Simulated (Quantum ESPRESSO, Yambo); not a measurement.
# Excitons of GeS (puckered monolayer (GeS type)) on ever denser meshes, part 3 of 4

Aim: follow the lowest exciton of GeS (puckered monolayer (GeS type)) as the mesh is refined.

Quantum ESPRESSO 7.5 and Yambo 5.3.0; PBE and many-body steps on it, plane waves. Known limits of the many-body steps: not at the basis limit; no spin-orbit coupling; bindings not settled in the k mesh.

So far. Step 9 (Finite momentum (q 3)): The lowest state lies at 2.168 eV.

## 10. RPA with local fields (no direct term)

Level of this step: Bethe-Salpeter equation on PBE with a scissors shift, plane waves, norm-conserving pseudopotentials (Yambo).

bse7.in

```
optics
bss
bse
em1s
dipoles
rim_cut
rim_w
RandQpts= 3000000
RandGvec= 100 RL
CUTGeo= "slab z"
RandGvecW= 9 RL
Chimod= "HARTREE"
BSKmod= "HARTREE"
BSEmod= "resonant"
BSSmod= "h"
BSENGexx= 30 Ry
BSENGBlk= 5.5 Ry
% BSEQptR
 1 | 1 |
%
% BSEBands
 23 | 36 |
%
% BEnRange
 0 | 8 | eV
%
% BDmRange
 0.1 | 0.1 | eV
%
BEnSteps= 161
% BLongDir
 1 | 0 | 0 |
%
% BndsRnXs
 1 | 58 |
%
NGsBlkXs= 5.5 Ry
% LongDrXs
 1 | 1 | 0 |
%
% KfnQP_E
 1.264 | 1.0 | 1.0 |
%
BSHayTrs= -0.02
```

On the command line:

```
$ OMP_NUM_THREADS=2 mpirun -n 4 yambo -F bse7.in -J bse7,bse2_W -C bse7 > bse7.log
```

The log of the run:

```text
 Yambo, version 5.3.0

 [02] CORE Variables Setup
 =========================

  [... cell, symmetries and grids as in the set-up ...]

  [02.05] Energies & Occupations
  ==============================

  [X] === General ===
  [X] Electronic Temperature                        :  0.000000  0.000000 [eV K]
  [X] Bosonic    Temperature                        :  0.000000  0.000000 [eV K]
  [X] Finite Temperature mode                       : no
  [X] El. density                                   :  0.24486E+24 [cm-3]
[...]
Found compatible q grid: 2D
    q_min[ 1 ]:  0.166667  0.000000  0.000000 [rlu]
     0.166667  0.000000  0.000000 [iku]
    q_min[ 2 ]:  0.000000  0.166667  0.000000 [rlu]
     0.000000  0.166667  0.000000 [iku]
    G-vectors :   9

    [09.01.05.02] Main kernel loop
    ==============================

   [09.01.06] BSE solver(s) @q1
   ============================

   [09.01.07] Haydock Solver in the optics basis @q1 using the hermitian scheme
   ============================================================================

   Accuracy (requested)      : -0.020000 [o/o]
   Accuracy (reached)        :  0.017863 [o/o]
   Iterations                :  115

 [12] Game Over & Game summary
```

The job ended (4 MPI ranks of Arm Neoverse V2, shared host).

This step gave:

| Property | Result |
| --- | --- |
| transitions in the window | 1728 |
| direct gap of the transition levels | 3.180 eV |

The Im polarisability of the sheet has structure finer than the step of the table below, so its rows give means over 0.25 eV, whole bins alone (the curve runs from 0 to 8 eV). Peaks (eV: height): BSE 3.500: 10.6, 4.100: 7.76, 5.250: 16.3, 6.400: 12.5, 7.200: 6.77; no electron-hole interaction 3.500: 12.5, 4.050: 8.95, 4.900: 17.9, 5.150: 21.4, 6.300: 18.1.

Sheet polarisability (bohr); field along x; broadening 0.1 eV; transition window only. Limits: finite bands, cutoff and mesh; no spin-orbit coupling. The Im polarisability of the sheet by photon energy; means over each step:

```
photon energy (eV)     BSE  no electron-hole interaction
              0.25  0.0561                        0.0660
              0.50  0.0629                        0.0742
              0.75  0.0710                        0.0841
              1.00  0.0811                        0.0964
              1.25  0.0938                         0.112
              1.50   0.110                         0.132
              1.75   0.132                         0.159
              2.00   0.164                         0.198
              2.25   0.211                         0.256
              2.50   0.293                         0.355
              2.75   0.467                         0.566
              3.00    1.15                          1.39
              3.25    3.07                          3.75
              3.50    7.99                          9.38
              3.75    4.02                          4.62
              4.00    6.32                          7.84
              4.25    5.63                          7.38
              4.50    6.69                          11.1
              4.75    9.86                          14.4
              5.00    11.9                          16.9
              5.25    15.1                          16.4
              5.50    9.79                          8.82
              5.75    7.52                          8.38
              6.00    7.45                          10.3
              6.25    9.63                          15.4
              6.50    11.0                          9.96
              6.75    6.12                          5.75
              7.00    5.40                          6.54
              7.25    6.28                          5.05
              7.50    4.49                          4.66
              7.75    5.66                          5.87
```

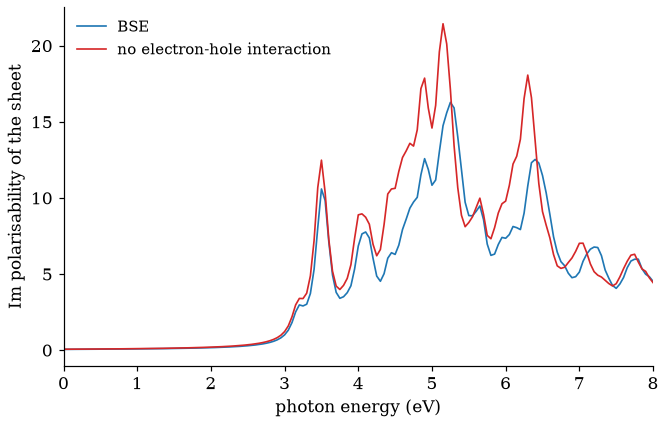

Im polarisability of the sheet, plotted against photon energy.

## 11. Kernel block larger than the screening

bse8.in

```
optics
bss
bse
em1s
dipoles
rim_cut
rim_w
RandQpts= 3000000
RandGvec= 100 RL
CUTGeo= "slab z"
RandGvecW= 9 RL
Chimod= "HARTREE"
BSKmod= "SEX"
BSEmod= "resonant"
BSSmod= "d"
BSENGexx= 30 Ry
BSENGBlk= 27.5 Ry
% BSEQptR
 1 | 1 |
%
% BSEBands
 25 | 32 |
%
% BEnRange
 0 | 6 | eV
%
% BDmRange
 0.1 | 0.1 | eV
%
BEnSteps= 121
% BLongDir
 1 | 0 | 0 |
%
% BndsRnXs
 1 | 58 |
%
NGsBlkXs= 5.5 Ry
% LongDrXs
 1 | 1 | 0 |
%
% KfnQP_E
 1.264 | 1.0 | 1.0 |
%
WRbsWF
```

On the command line:

```
$ OMP_NUM_THREADS=2 mpirun -n 4 yambo -F bse8.in -J bse8,bse2_W -C bse8 > bse8.log
```

The log of the run:

```text
 Yambo, version 5.3.0

 [02] CORE Variables Setup
 =========================

  [... cell, symmetries and grids as in the set-up ...]

  [02.05] Energies & Occupations
  ==============================

  [X] === General ===
  [X] Electronic Temperature                        :  0.000000  0.000000 [eV K]
  [X] Bosonic    Temperature                        :  0.000000  0.000000 [eV K]
  [X] Finite Temperature mode                       : no
  [X] El. density                                   :  0.24486E+24 [cm-3]
  [X] Fermi Level                                   : -0.330635 [eV]

  [X] === Gaps and Widths ===
  [X] Conduction Band Min                           :  1.874563 [eV]
  [X] Valence Band Max                              :  0.000000 [eV]
  [X] Filled Bands                                  :  28
  [X] Empty Bands                                   :   29   92
  [X] Direct Gap                                    :  1.916338 [eV]
  [X] Direct Gap localized at k                     :  1
  [X] Indirect Gap                                  :  1.874563 [eV]
  [X] Indirect Gap between kpts                     :  1  3
  [X] Last valence band width                       :  1.086881 [eV]
  [X] 1st conduction band width                     :  1.756516 [eV]

 [03] Transferred momenta grid and indexing
 ==========================================

 IBZ Q-points                                      :  16
 BZ  Q-points                                      :   36

 K/Q-points units:
 rlu = crystal or reduced units; cc = cartesian coordinates; iku = interal k-units

 Q [ 1]         [rlu]:  0.000000  0.000000  0.000000
 Q [ 2]         [rlu]:  0.000000  0.166667  0.000000
 Q [ 3]         [rlu]:  0.000000  0.333333  0.000000
[...]
[K+QP] 1st conduction band width                  :  1.756516 [eV]

  [coarse-grid] Minimum Bare Gap        [ev]:  1.874563
  [coarse-grid] Minimum Gap Correction  [ev]:  1.264000

  Eqp @ K [ 1]
  -163.2060 -163.2060 -110.3575 -110.3574 -110.3574 -110.3574 -110.3015 -110.3015
  -24.09691 -24.09104 -24.09007 -24.08722 -24.05052 -24.04082 -24.03641 -24.03238
  -24.02229 -24.01697 -13.87154 -12.18717  -7.44628  -4.82102  -4.07588  -3.34468
[...]
Eqp @ K [ 2]
[...]
Eqp @ K [ 3]
[...]
Eqp @ K [ 8]
[...]
Eqp @ K [ 9]
[...]
[... 37 further rows ...]
   10.64075  10.64075  11.46579  11.46579  11.70891  11.70891  12.32283  12.32283
   12.58944  12.58944  13.57688  13.57688  14.29558  14.29558  15.45513  15.45514

 [07] Dipoles
 ============

  [07.01] Setup: observables and procedures
  =========================================

  [WARNING] [r,Vnl^pseudo] included in position and velocity dipoles.

  [WARNING] In case H contains other non local terms, these are neglected

 [08] Static Dielectric Matrix
 =============================

 [09] Bethe Salpeter Equation driver
 ===================================

 [WARNING] Coulomb cutoff at q=0. Default/Suggested Lkind= bar

  [09.01] Bethe Salpeter Equation @q1
  ===================================

   [09.01.01] Transition pre-analysis @q1
   ======================================

   [09.01.02] Transition Groups build-up @q1
   =========================================

   [BSK] Transition groups (total):   32
   [BSK] Size (resonant):   576
   [BSK]         (total):   576
   [BSK] N. of matrices :  1

   [09.01.03] Loading Dipoles @q1
   ==============================

   [09.01.04] Independent Particles properties @q1
   ===============================================

   Optical renormalization       :  26.45617 [a.u.]
   Polarizability dimension      : length

   ==========================================================

   [BSE] Exchange components :   4257

[ERROR] STOP signal received while in[09.01.05.02] Screened interaction header I/O
[ERROR] Using screening with less G than Weh interaction
```

The run stopped with an error.

The program's words: [ERROR] STOP signal received while in[09.01.05.02] Screened interaction header I/O [ERROR] Using screening with less G than Weh interaction

The fault put into this input: kernel block larger than the screening.

## 12. Empty states on the mesh, 8×8×1 mesh, 44 bands

This step: Quantum ESPRESSO 7.5; DFT, PBE, plane waves, norm-conserving pseudopotentials.

pw.in

```
&control
  calculation = 'nscf'
  prefix = 'x'
  outdir = 'o'
  pseudo_dir = 'pseudo'
/
&system
  ibrav = 0
  nat = 4
  ntyp = 2
  ecutwfc = 116.0
  nbnd = 44
  force_symmorphic = .true.
/
&electrons
  conv_thr = 1e-9
  electron_maxstep = 80
  diago_full_acc = .true.
  diago_thr_init = 5e-6
/
ATOMIC_SPECIES
  Ge 72.63 Ge.upf
  S 32.06 S.upf
CELL_PARAMETERS angstrom
  4.4582976740 0.0000000000 0.0000000000
  0.0000000000 3.6641674940 0.0000000000
  0.0000000000 0.0000000000 14.0000000000
ATOMIC_POSITIONS crystal
  Ge 0.1156622716 0.0000000000 0.5912361798
  S 0.4843377283 0.5000000000 0.5766555797
  Ge 0.6156622716 0.5000000000 0.4087631765
  S -0.0156622717 0.0000000000 0.4233437766
K_POINTS automatic
  8 8 1 0 0 0
```

On the command line:

```
$ OMP_NUM_THREADS=1 mpirun -n 8 pw.x -nk 4 -in pw.in > pw.out
```

The log of the run:

```text
[banner, memory and clock lines left out]
Program PWSCF v.7.5 starts

     Atomic positions and unit cell read from directory:
     o/x.save/

     Message from routine setup:
     using ibrav=0 with symmetry is DISCOURAGED, use correct ibrav instead

     bravais-lattice index     =            0
     lattice parameter (alat)  =       8.4250  a.u.
     unit-cell volume          =    1543.3663 (a.u.)^3
     number of atoms/cell      =            4
     number of atomic types    =            2
     number of electrons       =        56.00
[...]
8.6095   9.1840  10.4808  10.7461

          k = 0.0000 0.3042 0.0000 ( 32612 PWs)   bands (ev):

  -163.5367-163.5366-110.6881-110.6881-110.6880-110.6880-110.6321-110.6321
[...]
-3.0942  -2.2771  -1.2701  -0.6624   1.9852   2.0959   3.3445   3.4152
     4.6563   4.6923   5.5714   5.8592   6.8094   7.1812   7.7576   7.9945
     8.1381   9.8743  10.5334  10.6154

          k = 0.0000 0.4563 0.0000 ( 32614 PWs)   bands (ev):

     [... further k-points ...]

     highest occupied, lowest unoccupied level (ev):    -0.2886    1.4630

     XML data file, pseudopotentials, collected wavefunctions
```

The job ended after 23 s (8 MPI ranks; peak memory 1.2 GiB; 3 min of CPU time).

Numbers from this step:

```
gap                                                           : 1.752 eV
k of the valence top                                          : 0.375, 0, 0
k of the conduction bottom                                    : 0, 0.375, 0
least direct gap                                              : 1.916 eV
k points computed                                             : 25
lowest point of the top converged band, above the valence top : 9.521 eV
```

On this mesh the gap is 1.752 eV.

## 13. Conversion and set-up

This step: Yambo 5.3.0; conversion and set-up on PBE, plane waves, norm-conserving pseudopotentials.

On the command line:

```
$ (cd o/x.save; p2y > p2y.log; mv SAVE ../..); yambo > setup.log
```

The log of the run:

```text
 Yambo, version 5.3.0

 [02] CORE Variables Setup
 =========================

  [02.01] Unit cells
  ==================

  Cell kind             :  Unknown
  Atoms in the cell     :  Ge  S
  number of Ge atoms    :  2
  number of S  atoms    :  2

  List of atomic masses
  Mass of Ge    :  72.63000
  Mass of S     :  32.06000

  List of atomic coordinates    : [cc]
  Ge1       :   0.97445   0.00000  15.64184  order 1
  Ge2       :   5.18693   3.46214  10.81431  order 3
  S1       :   4.08053   3.46214  15.25610  order 2
  S2       :  -0.13195   0.00000  11.20005  order 4

[...]
K/Q-points units:
 rlu = crystal or reduced units; cc = cartesian coordinates; iku = interal k-units

 Q [ 1]         [rlu]:  0.000000  0.000000  0.000000
 Q [ 2]         [rlu]:  0.000000  0.125000  0.000000
 Q [ 3]         [rlu]:  0.000000  0.250000  0.000000
[...]
Q [ 8]         [rlu]:  0.125000  0.250000  0.000000
 Q [ 9]         [rlu]:  0.125000  0.375000  0.000000
 Q [10]         [rlu]:  0.125000 -0.500000  0.000000
     [... 13 further rows ...]
 Q [24]         [rlu]: -0.500000  0.375000  0.000000
 Q [25]         [rlu]: -0.500000 -0.500000  0.000000

  [03.01] X indexes
  =================

   [03.01.01] Sigma indexes
   ========================

 [06] Game Over & Game summary
```

## 14. k mesh (8×8×1)

This step: Bethe-Salpeter equation on PBE with a scissors shift, plane waves, norm-conserving pseudopotentials.

bse9.in

```
optics
bss
bse
em1s
dipoles
rim_cut
rim_w
RandQpts= 3000000
RandGvec= 100 RL
CUTGeo= "slab z"
RandGvecW= 9 RL
Chimod= "HARTREE"
BSKmod= "SEX"
BSEmod= "resonant"
BSSmod= "d"
BSENGexx= 30 Ry
BSENGBlk= 4 Ry
% BSEQptR
 1 | 1 |
%
% BSEBands
 23 | 34 |
%
% BEnRange
 0 | 7 | eV
%
% BDmRange
 0.1 | 0.1 | eV
%
BEnSteps= 141
% BLongDir
 1 | 0 | 0 |
%
% BndsRnXs
 1 | 44 |
%
NGsBlkXs= 4 Ry
% LongDrXs
 1 | 1 | 0 |
%
% KfnQP_E
 1.264 | 1.0 | 1.0 |
%
WRbsWF
```

On the command line:

```
$ OMP_NUM_THREADS=2 mpirun -n 4 yambo -F bse9.in -J bse9 -C bse9 > bse9.log
```

The log of the run:

```text
 Yambo, version 5.3.0

 [02] CORE Variables Setup
 =========================

  [... cell, symmetries and grids as in the set-up ...]

  [02.05] Energies & Occupations
  ==============================

  [X] === General ===
  [X] Electronic Temperature                        :  0.000000  0.000000 [eV K]
  [X] Bosonic    Temperature                        :  0.000000  0.000000 [eV K]
  [X] Finite Temperature mode                       : no
  [X] El. density                                   :  0.24486E+24 [cm-3]
[...]
< -Wc [G = 5,G`=0] >-0.537359E-5  0.00000 * < -Wc [G = 6,G`=0] > 0.509654E-4  0.00000
     < -Wc [G = 7,G`=0] > 0.509655E-4  0.00000 * < -Wc [G = 8,G`=0] >-0.13785E-09  0.0000
     < -Wc [G = 9,G`=0] >-0.15913E-09  0.0000

    [09.01.05.04] Screened interaction header I/O
    =============================================

    [09.01.05.05] Main kernel loop
    ==============================

    [09.01.05.06] Wave-Function Phases
    ==================================

    [BSE] WF phases found       :  80.50000 [o/o]

   [09.01.06] BSE solver(s) @q1
   ============================

   [09.01.07] Diago Solver @q1
   ===========================

 [12] Game Over & Game summary
```

Hardware: 4 MPI ranks.

Numbers from this step:

- transitions in the window: 2304
- direct gap of the transition levels: 3.180 eV
- lowest state: 2.252 eV
- first strong exciton (over a fiftieth of the strongest listed): 2.252 eV
- binding of the lowest state below the direct gap: 0.9285 eV

The lowest state lies at 2.252 eV, 0.928 eV under the direct gap.

The window of bands is narrower than in the first exciton run, so this row is not like for like with it.

## 15. Empty states on the mesh, 8×10×1 mesh, 44 bands

This step: Quantum ESPRESSO 7.5; DFT, PBE, plane waves, norm-conserving pseudopotentials.

Edit pw.in of step 12 so:

```diff
@@ -33,2 +33,2 @@
 K_POINTS automatic
-  8 8 1 0 0 0
+  8 10 1 0 0 0
```

On the command line:

```
$ OMP_NUM_THREADS=1 mpirun -n 8 pw.x -nk 4 -in pw.in > pw.out
```

The log of the run:

```text
[banner, memory and clock lines left out]
Program PWSCF v.7.5 starts

     Atomic positions and unit cell read from directory:
     o/x.save/

     Message from routine setup:
     using ibrav=0 with symmetry is DISCOURAGED, use correct ibrav instead

     bravais-lattice index     =            0
     lattice parameter (alat)  =       8.4250  a.u.
     unit-cell volume          =    1543.3663 (a.u.)^3
     number of atoms/cell      =            4
     number of atomic types    =            2
     number of electrons       =        56.00
[...]
8.7830   9.0367  10.4107  10.4740

          k = 0.0000 0.2433 0.0000 ( 32570 PWs)   bands (ev):

  -163.5367-163.5366-110.6881-110.6881-110.6880-110.6880-110.6321-110.6321
[...]
-3.2236  -2.2338  -1.3542  -0.5344   1.9144   2.3859   3.6123   3.6489
     4.5037   4.9938   5.6265   5.6468   6.5495   7.0524   7.4587   7.8977
     8.0499   9.6630  10.7163  10.9359

          k = 0.0000 0.3650 0.0000 ( 32620 PWs)   bands (ev):

     [... further k-points ...]

     highest occupied, lowest unoccupied level (ev):    -0.2886    1.4570

     XML data file, pseudopotentials, collected wavefunctions
```

Elapsed: 27 s, on 8 MPI ranks; peak memory 1.2 GiB; 3.6 min of CPU time.

Numbers from this step:

- gap: 1.746 eV
- k of the valence top: 0.375, 0, 0
- k of the conduction bottom: 0, 0.4, 0
- least direct gap: 1.916 eV
- k points computed: 30
- lowest point of the top converged band, above the valence top: 9.519 eV

On this mesh the gap is 1.746 eV.

## 16. Conversion and set-up

This step: Yambo 5.3.0; conversion and set-up on PBE, plane waves, norm-conserving pseudopotentials.

On the command line:

```
$ (cd o/x.save; p2y > p2y.log; mv SAVE ../..); yambo > setup.log
```

The log of the run:

```text
 Yambo, version 5.3.0

 [02] CORE Variables Setup
 =========================

  [02.01] Unit cells
  ==================

  Cell kind             :  Unknown
  Atoms in the cell     :  Ge  S
  number of Ge atoms    :  2
  number of S  atoms    :  2

  List of atomic masses
  Mass of Ge    :  72.63000
  Mass of S     :  32.06000

  List of atomic coordinates    : [cc]
  Ge1       :   0.97445   0.00000  15.64184  order 1
  Ge2       :   5.18693   3.46214  10.81431  order 3
  S1       :   4.08053   3.46214  15.25610  order 2
  S2       :  -0.13195   0.00000  11.20005  order 4

[...]
K/Q-points units:
 rlu = crystal or reduced units; cc = cartesian coordinates; iku = interal k-units

 Q [ 1]         [rlu]:  0.000000  0.000000  0.000000
 Q [ 2]         [rlu]:  0.000000  0.100000  0.000000
 Q [ 3]         [rlu]:  0.000000  0.200000  0.000000
[...]
Q [ 8]         [rlu]:  0.125000  0.100000  0.000000
 Q [ 9]         [rlu]:  0.125000  0.200000  0.000000
 Q [10]         [rlu]:  0.125000  0.300000  0.000000
     [... 18 further rows ...]
 Q [29]         [rlu]: -0.500000  0.400000  0.000000
 Q [30]         [rlu]: -0.500000 -0.500000  0.000000

  [03.01] X indexes
  =================

   [03.01.01] Sigma indexes
   ========================

 [06] Game Over & Game summary
```

(Part 3 of 4 ends here.)

[Paths, hosts, dates, memory and timing lines, banners, echoed tables and standing remarks are left out of the program output.]

[Logs are printed without paths, hosts, clocks, repeated set-up lines and the standing remarks that a program may print on its own settings, such as how far it seeks lower states.]

[Runs of the session that timed out or met a known fault of the program may be left out.]

[Hosts, paths, dates, database ids (printed as entryN), source tags and the programs' standing remarks are cut or masked in the printed files.]
